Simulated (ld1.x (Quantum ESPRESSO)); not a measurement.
# F: generating and testing a PAW potential

Aim: build the potential from the settings below, then test how well it stands in for the atom: other configurations, scattering, ghost states and the plane-wave cutoff that it needs.

The numbers are computed with ld1.x (Quantum ESPRESSO) 7.5 (PBE, scalar-relativistic, spin-unpolarised reference atom).

### 1 Settings

The settings as typed:

```json
{
  "element": "fluorine (F, Z = 9)",
  "type": "PAW",
  "frozen core": "[He]",
  "valence charge": "7",
  "reference configuration": "2s1.75 2p5.25",
  "partial waves": "2s (bound): rcut 0.60, rcutus 0.65 bohr; 2s channel at -1.85 Ry: rcut 0.60, rcutus 0.65 bohr; 2p (bound): rcut 1.50, rcutus 1.95 bohr; 2p channel at 0.45 Ry: rcut 1.50, rcutus 1.95 bohr",
  "local potential": "all-electron potential smoothed inside 0.70 bohr (lloc = -1)",
  "core correction": "a·sin(br)/r model core, default radius (core density twice the valence density)",
  "augmentation charge": "BG, radius 0.65 bohr"
}
```

An earlier all-electron run gives the scale for the radii.

All-electron outer shells of the reference configuration (PBE, scalar-relativistic, ld1.x):

```csv
shell,level (eV),outermost node (bohr),outermost maximum (bohr)
1s,-663.53,–,0.11
2s,-30.02,0.24,0.76
2p,-11.22,–,0.71
```

### 2 The generation run

File F.in:

```
 &input
   title='F', zed=9., rel=1, dft='PBE', iswitch=3,
   config='[He] 2s1.75 2p5.25',
   nld=2, rlderiv=2.15, eminld=-4.0, emaxld=5.0, deld=0.02
 /
 &inputp
   pseudotype=3, lpaw=.true., tm=.true., lloc=-1, rcloc=0.70,
   nlcc=.true.,
   which_augfun='BG', rmatch_augfun=0.65,
   file_pseudopw='F.UPF', file_wfcaegen='ae.wfc', file_wfcncgen='nc.wfc', file_beta='beta', file_chi='chi', file_wfcusgen='us.wfc'
 /
4
2S  1  0   1.75   0.00  0.60  0.65  0.0
2S  1  0   0.00  -1.85  0.60  0.65  0.0
2P  2  1   5.25   0.00  1.50  1.95  0.0
2P  2  1   0.00   0.45  1.50  1.95  0.0
 &test
   configts(1)='2s1.75 2p5.25'
 /
```

The run is started by

```
ld1.x < F.in > F.out
```

Output in F.out (without the banner and most projector matrices):

```text
     Program LD1 v.7.5
     --------------------------- All-electron run ----------------------------

     F
     scalar relativistic calculation

     atomic number is  9.00
     dft =PBE   lsd =0 sic =0 latt =0  beta=0.20 tr2=1.0E-14
     Exchange-correlation= PBE
                           (   1   4   3   4   0   0   0)
     mesh =1105 r(mesh) =  99.76081 a.u. xmin = -7.00 dx = 0.01250
     1 Ry =  13.60569312 eV, c = 137.03599908

     n l     nl                  e(Ry)          e(Ha)          e(eV)
     1 0     1S 1( 2.00)       -48.7688       -24.3844      -663.5340
     2 0     2S 1( 1.75)        -2.2066        -1.1033       -30.0218
     2 1     2P 1( 5.25)        -0.8247        -0.4124       -11.2210

     final scf error:  6.3E-15 reached in  28 iterations

     Etot =    -199.143986 Ry,     -99.571993 Ha,   -2709.491965 eV

     Ekin =     198.976598 Ry,      99.488299 Ha,    2707.214525 eV
     Encl =    -476.980055 Ry,    -238.490028 Ha,   -6489.644255 eV
     Eh   =      99.247662 Ry,      49.623831 Ha,    1350.333236 eV
     Exc  =     -20.388191 Ry,     -10.194096 Ha,    -277.395470 eV

     normalization and overlap integrals

     s(1S/1S) =  1.000000  <r> =   0.1763  <r2> =    0.0420  r(max) =   0.1139
     s(2S/2S) =  1.000000  <r> =   1.0031  <r2> =    1.2272  r(max) =   0.7617
     s(2P/2P) =  1.000000  <r> =   1.1037  <r2> =    1.6332  r(max) =   0.7066

     ------------------------ End of All-electron run ------------------------

     --------------------- Generating PAW atomic setup --------------------

      Generating local potential from pseudized AE potential:
      Matching radius rcloc =   0.7000

      Local pseudo, rcloc= 0.707 Estimated cut-off energy=    48.42 Ry

      Computing core charge for nlcc:

       r > 0.28 : true rho core
       r < 0.28 : rho core = a sin(br)/r    a=  19.27  b=   8.93

      Integrated core pseudo-charge :   0.93
      Wfc-us  2S rcutus= 0.656  Estimated cut-off energy=    99.70 Ry
      Wfc-us  2S rcutus= 0.656  Estimated cut-off energy=   100.20 Ry
      Wfc-us  2P rcutus= 1.969  Estimated cut-off energy=    21.01 Ry
      Wfc-us  2P rcutus= 1.969  Estimated cut-off energy=    40.74 Ry

     Required augmentation: BG   radius:    0.650000
     Message from routine us2paw:
     WARNING: using Bloechl style augmentation functions is not a good idea, as analytical overlap are not implemented in pwscf: use BESSEL or GAUSS instead.
     Message from routine us2paw:
     WARNING: using Bloechl style augmentation functions is not a good idea, as analytical overlap are not implemented in pwscf: use BESSEL or GAUSS instead.
     Message from routine us2paw:
     WARNING: using Bloechl style augmentation functions is not a good idea, as analytical overlap are not implemented in pwscf: use BESSEL or GAUSS instead.
     Message from routine us2paw:
     WARNING: using Bloechl style augmentation functions is not a good idea, as analytical overlap are not implemented in pwscf: use BESSEL or GAUSS instead.
     [... 1 repeated line left out ...]
     WARNING: using Bloechl style augmentation functions is not a good idea, as analytical overlap are not implemented in pwscf: use BESSEL or GAUSS instead.
     [... 1 repeated line left out ...]
     WARNING: using Bloechl style augmentation functions is not a good idea, as analytical overlap are not implemented in pwscf: use BESSEL or GAUSS instead.
     [... 1 repeated line left out ...]
     WARNING: using Bloechl style augmentation functions is not a good idea, as analytical overlap are not implemented in pwscf: use BESSEL or GAUSS instead.
     [... 1 repeated line left out ...]
     WARNING: using Bloechl style augmentation functions is not a good idea, as analytical overlap are not implemented in pwscf: use BESSEL or GAUSS instead.
     [... 1 repeated line left out ...]
     WARNING: using Bloechl style augmentation functions is not a good idea, as analytical overlap are not implemented in pwscf: use BESSEL or GAUSS instead.
     [... 1 repeated line left out ...]
     WARNING: using Bloechl style augmentation functions is not a good idea, as analytical overlap are not implemented in pwscf: use BESSEL or GAUSS instead.
     [... 1 repeated line left out ...]
     WARNING: using Bloechl style augmentation functions is not a good idea, as analytical overlap are not implemented in pwscf: use BESSEL or GAUSS instead.
     [... 1 repeated line left out ...]
     WARNING: using Bloechl style augmentation functions is not a good idea, as analytical overlap are not implemented in pwscf: use BESSEL or GAUSS instead.
     [... 1 repeated line left out ...]
     WARNING: using Bloechl style augmentation functions is not a good idea, as analytical overlap are not implemented in pwscf: use BESSEL or GAUSS instead.
     [... 1 repeated line left out ...]
     WARNING: using Bloechl style augmentation functions is not a good idea, as analytical overlap are not implemented in pwscf: use BESSEL or GAUSS instead.
     [... 1 repeated line left out ...]
     WARNING: using Bloechl style augmentation functions is not a good idea, as analytical overlap are not implemented in pwscf: use BESSEL or GAUSS instead.
     [... 1 repeated line left out ...]
     WARNING: using Bloechl style augmentation functions is not a good idea, as analytical overlap are not implemented in pwscf: use BESSEL or GAUSS instead.
     [... 1 repeated line left out ...]
     WARNING: using Bloechl style augmentation functions is not a good idea, as analytical overlap are not implemented in pwscf: use BESSEL or GAUSS instead.
     [... 1 repeated line left out ...]
     WARNING: using Bloechl style augmentation functions is not a good idea, as analytical overlap are not implemented in pwscf: use BESSEL or GAUSS instead.
     [... 1 repeated line left out ...]
     WARNING: using Bloechl style augmentation functions is not a good idea, as analytical overlap are not implemented in pwscf: use BESSEL or GAUSS instead.
     [... 1 repeated line left out ...]
     WARNING: using Bloechl style augmentation functions is not a good idea, as analytical overlap are not implemented in pwscf: use BESSEL or GAUSS instead.
     [... 1 repeated line left out ...]
     WARNING: using Bloechl style augmentation functions is not a good idea, as analytical overlap are not implemented in pwscf: use BESSEL or GAUSS instead.
     Gaussians generated with zeta:    65.236686

     Estimated PAW energy =  -58.732089 Ryd

     The PAW screened D coefficients
     2.19978     2.31137     0.00000     0.00000
     2.31137     2.42855     0.00000     0.00000
     0.00000     0.00000    -0.84428    -0.13222
     0.00000     0.00000    -0.13222    -0.90939

     The PAW descreened D coefficients (US)
     2.68363     2.79968     0.00000     0.00000
     2.79968     2.92085     0.00000     0.00000
     0.00000     0.00000    24.04945     3.51242
     0.00000     0.00000     3.51242   -12.94076

     ------------------- End of pseudopotential generation -------------------

     [... the all-electron block is printed once more ...]


     Computing logarithmic derivative in   2.16311
     Computing logarithmic derivative in   2.16311
     Computing the partial wave expansion
     R is outside the sphere for l=    0 j= 0.00
     R is outside the sphere for l=    0 j= 0.00
     R is outside the sphere for l=    1 j= 0.00
     R is outside the sphere for l=    1 j= 0.00

     ---------------------- Testing the pseudopotential ----------------------

     F
     scalar relativistic calculation

     atomic number is  9.00   valence charge is  7.00
     dft = SLA  PW   PBX  PBC   lsd =0 sic =0 latt =0  beta=0.20 tr2=1.0E-14
     mesh =1105 r(mesh) =  99.76081 xmin = -7.00 dx = 0.01250

     n l     nl             e AE (Ry)        e PS (Ry)    De AE-PS (Ry)
     1 0     2S   1( 1.75)       -2.20656       -2.20662        0.00006
     2 1     2P   1( 5.25)       -0.82473       -0.82473       -0.00000

     eps = 1.3E-16  iter = 12

     Etot =    -199.143986 Ry,     -99.571993 Ha,   -2709.491965 eV
     Etotps =   -58.732204 Ry,     -29.366102 Ha,    -799.092351 eV

     Ekin =      50.014648 Ry,      25.007324 Ha,     680.483956 eV
     Encl =    -130.748754 Ry,     -65.374377 Ha,   -1778.927425 eV
     Ehrt =      42.390095 Ry,      21.195047 Ha,     576.746620 eV
     Ecxc =     -20.388193 Ry,     -10.194097 Ha,    -277.395502 eV
     (Ecc =      -2.687574 Ry,      -1.343787 Ha,     -36.566308 eV)

     ---------------------- End of pseudopotential test ----------------------
```

Run time: 0.92 s. Hardware: 1 thread of Neoverse-V1, shared host. This counts the later configuration tests of the new file too.

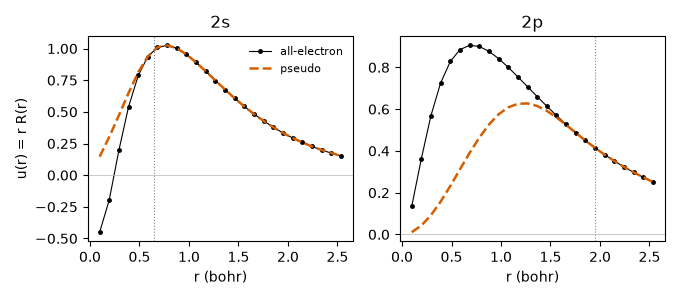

Bound waves of the atom and their pseudo partners (2s, 2p), with the matching radii dotted. The curves join 26 sampled radii.

### 3 Transferability test

File F.test.in:

```
 &input
   title='F', zed=9., rel=1, dft='PBE', iswitch=2,
   config='[He] 2s1.75 2p5.25'
 /
 &test
   file_pseudo='F.UPF', nconf=8,
   configts(1)='2s1.75 2p5.25',
   configts(2)='2s2 2p5',
   configts(3)='2s2 2p4',
   configts(4)='2s2 2p3',
   configts(5)='2s1 2p5',
   configts(6)='2s2 2p2',
   configts(7)='2s2 2p4.5',
   configts(8)='2s1 2p6'
 /
```

The run is started by

```
ld1.x < F.test.in > F.test.out
```

F.test.out, the pseudopotential blocks:

```text
     ---------------------- Testing the pseudopotential ----------------------

     F
     scalar relativistic calculation

     atomic number is  9.00   valence charge is  7.00
     dft =SLA  PW   PBX  PBC   lsd =0 sic =0 latt =0  beta=0.20 tr2=1.0E-14
     mesh =1105 r(mesh) =  99.76081 xmin = -7.00 dx = 0.01250

     n l     nl             e AE (Ry)        e PS (Ry)    De AE-PS (Ry)
     1 0     2S   1( 1.75)       -2.20656       -2.20662        0.00006
     2 1     2P   1( 5.25)       -0.82473       -0.82473       -0.00000

     eps = 9.9E-15  iter = 10

     Etot =    -199.143986 Ry,     -99.571993 Ha,   -2709.491965 eV
     Etotps =   -58.732204 Ry,     -29.366102 Ha,    -799.092347 eV

     Ekin =      50.014649 Ry,      25.007324 Ha,     680.483964 eV
     Encl =    -130.748755 Ry,     -65.374377 Ha,   -1778.927431 eV
     Ehrt =      42.390095 Ry,      21.195047 Ha,     576.746622 eV
     Ecxc =     -20.388193 Ry,     -10.194097 Ha,    -277.395501 eV
     (Ecc =      -2.687574 Ry,      -1.343787 Ha,     -36.566308 eV)

     ---------------------- End of pseudopotential test ----------------------
```

7 tests gave no usable energy difference (2s2 2p5; 2s2 2p4; 2s2 2p3; 2s1 2p5; others); the test run stopped with "negative rho".

### 4 Scattering by logarithmic derivatives

Taken from the files of the generation run. The phase is arctan(r·u′/u) with u = r·R, unwrapped, with energies in Ry. A pole is an energy at which the radial function vanishes at the test radius. The pseudo phase is shifted by a multiple of π to meet the all-electron one at the reference energy. Levels narrower than the energy grid can be missing from the poles. Left out: p, where the overlap operator is not positive , so their phases aren't trusted. The last column is the largest difference on the grid between −1 and +1 Ry.

```tsv
channel	radius (bohr)	reference (Ry)	poles AE	poles PS	window around the reference with phases within 0.05 rad (Ry)	largest difference near zero (rad)
s	2.16	-2.21	-2.01	-2.01	the whole range	0.003
```

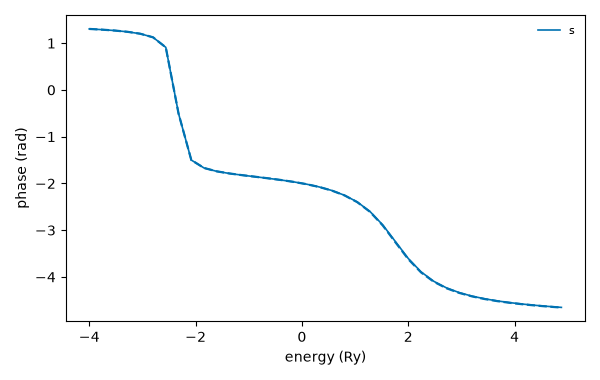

Phases by channel: all-electron solid, pseudo dashed.

### 5 Plane-wave convergence, by spherical Bessel functions

This step uses the generator's waves and projectors in a separate script. Basis: spherical Bessel functions vanishing at 20 bohr, q² up to the cutoff; potential fixed at the reference.

No cutoffs are read. The overlap operator is not positive in p (lowest eigenvalue -1.667), so the test is not defined there. The ghost test is not conclusive.

### 6 Summary of results

| quantity | value |
| --- | --- |
| cutoffs | not determined |
| bound ghosts | not determined |
| configuration tests | no usable energy difference |
| largest phase difference near zero energy, channels read | 0.003 rad |
| lowest eigenvalue of the overlap (Bessel basis) | -1.667 (p) |

The overlap operator is not positive definite in p, so a plane-wave run would break down once the basis is large enough. The test run broke off, so later configurations gave nothing; no test gave an energy difference. No cutoffs are read. Ghosts could not be judged. Near zero energy the phases of the channels with partial waves that could be evaluated agree within 0.003 rad.
